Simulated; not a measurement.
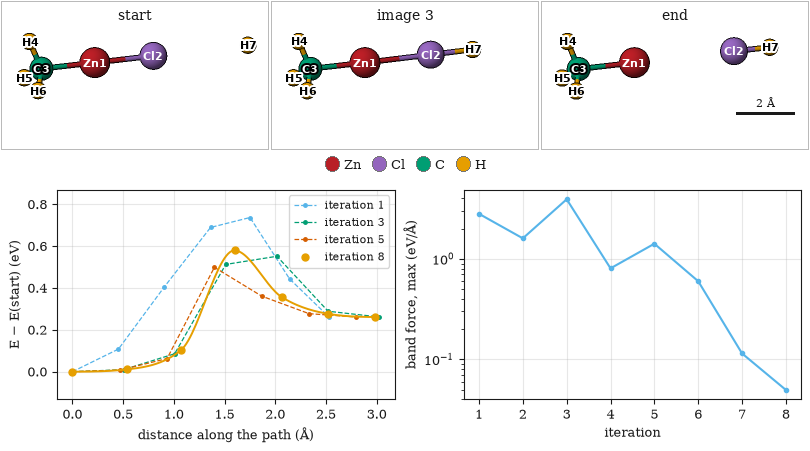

A search for the minimum-energy path of CH4ClZn (multiplicity 2), made up at the start of CH3ClZn and H by the nudged elastic band. Images are numbered from 0 (start) to 6 (end). The plot follows the band through its iterations. Style: ball-and-stick. Shown at a tilt.

Computed with UKS PBE0/def2-SVP. Run with 5 movable images; climbing image; force threshold 0.05 eV/Å; iteration limit 60; starting path through a guess of the saddle point.

**Judge this run.**

The result is final at these settings. The band converged in 8 iterations. The largest component of the band force went from 2.8 to 0.05 eV/Å. The climbing image converged on the top of the path. Its vibrational analysis gives one imaginary mode (458i cm⁻¹), as a transition state must have. The first iteration put the highest image at 0.74 eV. The energy climbs by 0.58 eV to image 3 and then falls by 0.32 eV, so the end point sits at +0.26 eV.

Limits of the set-up: the start holds two separate molecules, 3.4 Å apart at their closest, whose relative position is a soft coordinate and is computed without a dispersion correction.

Wall-clock times: PBE0/def2-SVP vibrational analysis, 57 s; PBE0/def2-SVP path search (7 atoms), 1.8 min. They ran on 2 threads of Arm Neoverse V2. This isn't a like-for-like benchmark. The hosts were shared with other jobs. The program was a development build.
